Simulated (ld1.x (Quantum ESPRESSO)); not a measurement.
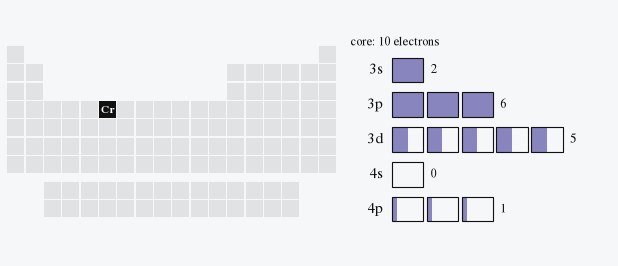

Left, the place of chromium in the periodic table; right, the valence shells of the reference configuration: a box for each of the 2l + 1 orbitals, shaded by the share of the shell that is filled, with the electron count at the right.

Pseudopotential generation for Cr (part 1 of 2)

System: chromium (Cr, Z = 24), core [Ne], reference valence 3s2 3p6 3d5 4s0 4p1, valence charge 14.
Method: PAW potential, PBE, non-relativistic, made with ld1.x (Quantum ESPRESSO) 7.5.

## Input file
```
 &input
   title='Cr', zed=24., rel=0, dft='PBE', iswitch=3,
   config='[Ar] 3d5 4s0 4p1',
   nld=3, rlderiv=2.15, eminld=-7.0, emaxld=5.0, deld=0.02
 /
 &inputp
   pseudotype=3, lpaw=.true., tm=.true., lloc=-1, rcloc=1.50,
   nlcc=.true.,
   which_augfun='PSQ', rmatch_augfun_nc=.true.,
   file_pseudopw='Cr.UPF', file_wfcaegen='ae.wfc', file_wfcncgen='nc.wfc', file_beta='beta', file_chi='chi', file_wfcusgen='us.wfc'
 /
6
3S  1  0   2.00   0.00  1.20  1.35  0.0
4S  2  0   0.00   0.00  1.20  1.35  0.0
3P  2  1   6.00   0.00  1.35  1.70  0.0
4P  3  1   1.00   0.00  1.35  1.70  0.0
3D  3  2   5.00   0.00  1.80  1.95  0.0
3D  3  2   0.00   0.25  1.80  1.95  0.0
 &test
   configts(1)='3s2 3p6 3d5 4s0 4p1'
 /
```

## Input of the test run
```
 &input
   title='Cr', zed=24., rel=0, dft='PBE', iswitch=2,
   config='[Ar] 3d5 4s0 4p1'
 /
 &test
   file_pseudo='Cr.UPF', nconf=8,
   configts(1)='3s2 3p6 3d5 4s0 4p1',
   configts(2)='3s2 3p6 3d5 4s1 4p0',
   configts(3)='3s2 3p6 3d5 4s0 4p0',
   configts(4)='3s2 3p6 3d4 4s0 4p0',
   configts(5)='3s2 3p6 3d4 4s1 4p1',
   configts(6)='3s2 3p6 3d4 4s1 4p0',
   configts(7)='3s2 3p6 3d6 4s0 4p0',
   configts(8)='3s2 3p6 3d2 4s0 4p0'
 /
```

Command:
```bash
ld1.x < Cr.in > Cr.out
```

## Output
```
     Program LD1 v.7.5
     --------------------------- All-electron run ----------------------------

     Cr

     atomic number is 24.00
     dft =PBE   lsd =0 sic =0 latt =0  beta=0.20 tr2=1.0E-14
     Exchange-correlation= PBE
                           (   1   4   3   4   0   0   0)
     mesh =1183 r(mesh) =  99.18097 a.u. xmin = -7.00 dx = 0.01250
     1 Ry =  13.60569312 eV

     n l     nl                  e(Ry)          e(Ha)          e(eV)
     1 0     1S 1( 2.00)      -428.8954      -214.4477     -5835.4193
     2 0     2S 1( 2.00)       -48.4397       -24.2199      -659.0557
     2 1     2P 1( 6.00)       -41.1761       -20.5880      -560.2293
     3 0     3S 1( 2.00)        -5.4313        -2.7156       -73.8965
     3 1     3P 1( 6.00)        -3.4178        -1.7089       -46.5014
     3 2     3D 1( 5.00)        -0.3190        -0.1595        -4.3401
     4 0     4S 1( 0.00)        -0.3554        -0.1777        -4.8355
     4 1     4P 1( 1.00)        -0.1259        -0.0630        -1.7130

     final scf error:  6.3E-15 reached in  29 iterations

     Etot =   -2087.841701 Ry,   -1043.920851 Ha,  -28406.533477 eV

     Ekin =    2086.063268 Ry,    1043.031634 Ha,   28382.336659 eV
     Encl =   -4959.056422 Ry,   -2479.528211 Ha,  -67471.399852 eV
     Eh   =     881.644453 Ry,     440.822226 Ha,   11995.383867 eV
     Exc  =     -96.493000 Ry,     -48.246500 Ha,   -1312.854151 eV

     normalization and overlap integrals

     s(1S/1S) =  1.000000  <r> =   0.0642  <r2> =    0.0055  r(max) =   0.0422
     s(2S/2S) =  1.000000  <r> =   0.2960  <r2> =    0.1034  r(max) =   0.2458
     s(2P/2P) =  1.000000  <r> =   0.2609  <r2> =    0.0837  r(max) =   0.1988
     s(3S/3S) =  1.000000  <r> =   0.9108  <r2> =    0.9586  r(max) =   0.7862
     s(3P/3P) =  1.000000  <r> =   0.9700  <r2> =    1.1123  r(max) =   0.8061
     s(3D/3D) =  1.000000  <r> =   1.4588  <r2> =    3.0061  r(max) =   0.8369
     s(4S/4S) =  1.000000  <r> =   3.3884  <r2> =   13.3729  r(max) =   2.7100
     s(4P/4P) =  1.000000  <r> =   4.9265  <r2> =   28.8634  r(max) =   3.8457

     ------------------------ End of All-electron run ------------------------

     --------------------- Generating PAW atomic setup --------------------

      Generating local potential from pseudized AE potential:
      Matching radius rcloc =   1.5000

      Local pseudo, rcloc= 1.487 Estimated cut-off energy=    11.18 Ry

      Computing core charge for nlcc:

       r > 0.45 : true rho core
       r < 0.45 : rho core = a sin(br)/r    a=  34.20  b=   5.91

      Integrated core pseudo-charge :   3.46
      Wfc-us  3S rcutus= 1.346  Estimated cut-off energy=    29.03 Ry
      Wfc-us  4S rcutus= 1.346  Estimated cut-off energy=    56.76 Ry
      Wfc-us  3P rcutus= 1.685  Estimated cut-off energy=    29.86 Ry
      Wfc-us  4P rcutus= 1.685  Estimated cut-off energy=    56.29 Ry
      Wfc-us  3D rcutus= 1.958  Estimated cut-off energy=    30.17 Ry
      Wfc-us  3D rcutus= 1.958  Estimated cut-off energy=    39.89 Ry

     Required augmentation: PSQ   radius:    1.950000

     Q pseudized with Bessel functions
     Expected ecutrho=     244.0818 due to l1=  0   l2=  2

     Estimated PAW energy = -246.216213 Ryd

     The PAW screened D coefficients
     3.82865     1.28390     0.00000     0.00000     0.00000     0.00000
     1.28390     0.35042     0.00000     0.00000     0.00000     0.00000
     0.00000     0.00000    -2.20145    -0.00761     0.00000     0.00000
     0.00000     0.00000    -0.00761    -0.16948     0.00000     0.00000
     0.00000     0.00000     0.00000     0.00000    -0.75037    -0.39780
     0.00000     0.00000     0.00000     0.00000    -0.39780    -0.20831

     The PAW descreened D coefficients (US)
    -0.87316    -0.50346     0.00000     0.00000     0.00000     0.00000
    -0.50346    -0.35676     0.00000     0.00000     0.00000     0.00000
     0.00000     0.00000     1.88351    -0.34836     0.00000     0.00000
     0.00000     0.00000    -0.34836    -0.83660     0.00000     0.00000
     0.00000     0.00000     0.00000     0.00000     4.35070     2.32411
     0.00000     0.00000     0.00000     0.00000     2.32411     1.56507

     ------------------- End of pseudopotential generation -------------------

     --------------------------- All-electron run ----------------------------

     Cr

     atomic number is 24.00
     dft = SLA  PW   PBX  PBC   lsd =0 sic =0 latt =0  beta=0.20 tr2=1.0E-14
     Exchange-correlation=  SLA  PW   PBX  PBC
                           (   1   4   3   4   0   0   0)
     mesh =1183 r(mesh) =  99.18097 a.u. xmin = -7.00 dx = 0.01250
     1 Ry =  13.60569312 eV

     n l     nl                  e(Ry)          e(Ha)          e(eV)
     1 0     1S 1( 2.00)      -428.8954      -214.4477     -5835.4193
     2 0     2S 1( 2.00)       -48.4397       -24.2199      -659.0557
     2 1     2P 1( 6.00)       -41.1761       -20.5880      -560.2293
     3 0     3S 1( 2.00)        -5.4313        -2.7156       -73.8965
     3 1     3P 1( 6.00)        -3.4178        -1.7089       -46.5014
     3 2     3D 1( 5.00)        -0.3190        -0.1595        -4.3401
     4 0     4S 1( 0.00)        -0.3554        -0.1777        -4.8355
     4 1     4P 1( 1.00)        -0.1259        -0.0630        -1.7130

     final scf error:  6.3E-15 reached in  29 iterations

     Etot =   -2087.841701 Ry,   -1043.920851 Ha,  -28406.533477 eV

     Ekin =    2086.063268 Ry,    1043.031634 Ha,   28382.336659 eV
     Encl =   -4959.056422 Ry,   -2479.528211 Ha,  -67471.399852 eV
     Eh   =     881.644453 Ry,     440.822226 Ha,   11995.383867 eV
     Exc  =     -96.493000 Ry,     -48.246500 Ha,   -1312.854151 eV

     normalization and overlap integrals

     s(1S/1S) =  1.000000  <r> =   0.0642  <r2> =    0.0055  r(max) =   0.0422
     s(2S/2S) =  1.000000  <r> =   0.2960  <r2> =    0.1034  r(max) =   0.2458
     s(2P/2P) =  1.000000  <r> =   0.2609  <r2> =    0.0837  r(max) =   0.1988
     s(3S/3S) =  1.000000  <r> =   0.9108  <r2> =    0.9586  r(max) =   0.7862
     s(3P/3P) =  1.000000  <r> =   0.9700  <r2> =    1.1123  r(max) =   0.8061
     s(3D/3D) =  1.000000  <r> =   1.4588  <r2> =    3.0061  r(max) =   0.8369
     s(4S/4S) =  1.000000  <r> =   3.3884  <r2> =   13.3729  r(max) =   2.7100
     s(4P/4P) =  1.000000  <r> =   4.9265  <r2> =   28.8634  r(max) =   3.8457

     ------------------------ End of All-electron run ------------------------

     Computing logarithmic derivative in   2.15053
     Computing logarithmic derivative in   2.15053
     Computing the partial wave expansion
     R is outside the sphere for l=    0 j= 0.00
     R is outside the sphere for l=    0 j= 0.00
     R is outside the sphere for l=    1 j= 0.00
     R is outside the sphere for l=    1 j= 0.00
     R is outside the sphere for l=    2 j= 0.00
     R is outside the sphere for l=    2 j= 0.00

     ---------------------- Testing the pseudopotential ----------------------

     Cr

     atomic number is 24.00   valence charge is 14.00
     dft = SLA  PW   PBX  PBC   lsd =0 sic =0 latt =0  beta=0.20 tr2=1.0E-14
     mesh =1183 r(mesh) =  99.18097 xmin = -7.00 dx = 0.01250

     n l     nl             e AE (Ry)        e PS (Ry)    De AE-PS (Ry)
     1 0     3S   1( 2.00)       -5.43129       -5.43129       -0.00000
     2 1     3P   1( 6.00)       -3.41779       -3.41779       -0.00000
     3 2     3D   1( 5.00)       -0.31899       -0.31899       -0.00000
     2 0     4S   1( 0.00)       -0.35540       -0.35540       -0.00000
     3 1     4P   1( 1.00)       -0.12590       -0.12590       -0.00000

     eps = 9.4E-15  iter =  5

     Etot =   -2087.841701 Ry,   -1043.920851 Ha,  -28406.533477 eV
     Etotps =  -246.216212 Ry,    -123.108106 Ha,   -3349.942225 eV

     Ekin =     197.865293 Ry,      98.932647 Ha,    2692.094459 eV
     Encl =    -493.298462 Ry,    -246.649231 Ha,   -6711.667493 eV
     Ehrt =     145.709959 Ry,      72.854980 Ha,    1982.484993 eV
     Ecxc =     -96.493003 Ry,     -48.246501 Ha,   -1312.854184 eV
     (Ecc =     -10.445024 Ry,      -5.222512 Ha,    -142.111792 eV)

     ---------------------- End of pseudopotential test ----------------------
```

## Output of the test run (extracts)
```
     ---------------------- Testing the pseudopotential ----------------------

     Cr

     atomic number is 24.00   valence charge is 14.00
     dft =SLA  PW   PBX  PBC   lsd =0 sic =0 latt =0  beta=0.20 tr2=1.0E-14
     mesh =1183 r(mesh) =  99.18097 xmin = -7.00 dx = 0.01250

     n l     nl             e AE (Ry)        e PS (Ry)    De AE-PS (Ry)
     1 0     3S   1( 2.00)       -5.43129       -5.43129       -0.00000
     2 1     3P   1( 6.00)       -3.41779       -3.41779       -0.00000
     3 2     3D   1( 5.00)       -0.31899       -0.31899       -0.00000
     2 0     4S   1( 0.00)       -0.35540       -0.35540       -0.00000
     3 1     4P   1( 1.00)       -0.12590       -0.12590       -0.00000

     eps = 9.4E-15  iter =  5

     Etot =   -2087.841701 Ry,   -1043.920851 Ha,  -28406.533476 eV
     Etotps =  -246.216212 Ry,    -123.108106 Ha,   -3349.942225 eV

     Ekin =     197.865293 Ry,      98.932647 Ha,    2692.094459 eV
     Encl =    -493.298462 Ry,    -246.649231 Ha,   -6711.667493 eV
     Ehrt =     145.709959 Ry,      72.854980 Ha,    1982.484993 eV
     Ecxc =     -96.493003 Ry,     -48.246501 Ha,   -1312.854184 eV
     (Ecc =     -10.445024 Ry,      -5.222512 Ha,    -142.111792 eV)

     ---------------------- End of pseudopotential test ----------------------

     ---------------------- Testing the pseudopotential ----------------------

     Cr

     atomic number is 24.00   valence charge is 14.00
     dft =SLA  PW   PBX  PBC   lsd =0 sic =0 latt =0  beta=0.20 tr2=1.0E-14
     mesh =1183 r(mesh) =  99.18097 xmin = -7.00 dx = 0.01250

     n l     nl             e AE (Ry)        e PS (Ry)    De AE-PS (Ry)
     1 0     3S   1( 2.00)       -5.32954       -5.32994        0.00040
     2 1     3P   1( 6.00)       -3.31497       -3.31530        0.00032
     3 2     3D   1( 5.00)       -0.22011       -0.22019        0.00008
     2 0     4S   1( 1.00)       -0.28758       -0.28752       -0.00005
     3 1     4P   1( 0.00)       -0.07235       -0.07236        0.00002

     eps = 2.9E-15  iter = 13

     Etot =   -2088.064151 Ry,   -1044.032076 Ha,  -28409.560061 eV
     Etotps =  -246.438634 Ry,    -123.219317 Ha,   -3352.968430 eV
     dEtot_ae =      -0.222450 Ry
     dEtot_ps =      -0.222422 Ry,   Delta E=      -0.000028 Ry

     Ekin =     197.683525 Ry,      98.841763 Ha,    2689.621380 eV
     Encl =    -494.675142 Ry,    -247.337571 Ha,   -6730.398178 eV
     Ehrt =     147.104268 Ry,      73.552134 Ha,    2001.455523 eV
     Ecxc =     -96.551285 Ry,     -48.275643 Ha,   -1313.647155 eV
     (Ecc =     -10.445024 Ry,      -5.222512 Ha,    -142.111792 eV)

     ---------------------- End of pseudopotential test ----------------------

     ---------------------- Testing the pseudopotential ----------------------

     Cr

     atomic number is 24.00   valence charge is 14.00
     dft =SLA  PW   PBX  PBC   lsd =0 sic =0 latt =0  beta=0.20 tr2=1.0E-14
     mesh =1183 r(mesh) =  99.18097 xmin = -7.00 dx = 0.01250

     n l     nl             e AE (Ry)        e PS (Ry)    De AE-PS (Ry)
     1 0     3S   1( 2.00)       -5.84214       -5.84239        0.00025
     2 1     3P   1( 6.00)       -3.83011       -3.83034        0.00022
     3 2     3D   1( 5.00)       -0.73001       -0.73013        0.00013
     2 0     4S   1( 0.00)       -0.72025       -0.72028        0.00003
     3 1     4P   1( 0.00)       -0.43778       -0.43786        0.00009

     eps = 7.7E-15  iter = 15

     Etot =   -2087.565942 Ry,   -1043.782971 Ha,  -28402.781582 eV
     Etotps =  -245.940438 Ry,    -122.970219 Ha,   -3346.190131 eV
     dEtot_ae =       0.275759 Ry
     dEtot_ps =       0.275774 Ry,   Delta E=      -0.000015 Ry

     Ekin =     197.245517 Ry,      98.622758 Ha,    2683.661969 eV
     Encl =    -487.031196 Ry,    -243.515598 Ha,   -6626.396999 eV
     Ehrt =     140.160252 Ry,      70.080126 Ha,    1906.977380 eV
     Ecxc =     -96.315011 Ry,     -48.157505 Ha,   -1310.432480 eV
     (Ecc =     -10.445024 Ry,      -5.222512 Ha,    -142.111792 eV)

     ---------------------- End of pseudopotential test ----------------------

     ---------------------- Testing the pseudopotential ----------------------

     Cr

     atomic number is 24.00   valence charge is 14.00
     dft =SLA  PW   PBX  PBC   lsd =0 sic =0 latt =0  beta=0.20 tr2=1.0E-14
     mesh =1183 r(mesh) =  99.18097 xmin = -7.00 dx = 0.01250

     n l     nl             e AE (Ry)        e PS (Ry)    De AE-PS (Ry)
     1 0     3S   1( 2.00)       -6.88782       -6.89097        0.00315
     2 1     3P   1( 6.00)       -4.86332       -4.86625        0.00293
     3 2     3D   1( 4.00)       -1.69050       -1.69226        0.00176
     2 0     4S   1( 0.00)       -1.35666       -1.35697        0.00031
     3 1     4P   1( 0.00)       -0.98517       -0.98860        0.00342

     eps = 7.0E-15  iter = 25

     Etot =   -2086.378669 Ry,   -1043.189335 Ha,  -28386.627915 eV
     Etotps =  -244.752635 Ry,    -122.376318 Ha,   -3330.029245 eV
     dEtot_ae =       1.463032 Ry
     dEtot_ps =       1.463577 Ry,   Delta E=      -0.000545 Ry

     Ekin =     194.266420 Ry,      97.133210 Ha,    2643.129289 eV
     Encl =    -470.844104 Ry,    -235.422052 Ha,   -6406.160386 eV
     Ehrt =     127.294004 Ry,      63.647002 Ha,    1731.923160 eV
     Ecxc =     -95.468955 Ry,     -47.734478 Ha,   -1298.921310 eV
     (Ecc =     -10.445024 Ry,      -5.222512 Ha,    -142.111792 eV)

     ---------------------- End of pseudopotential test ----------------------
```

(Continued in part 2.) Outcome of the run: generated, but the overlap operator is not positive, so unusable.

The run behind this took 3.4 s (wall time) on one thread (processor not recorded).
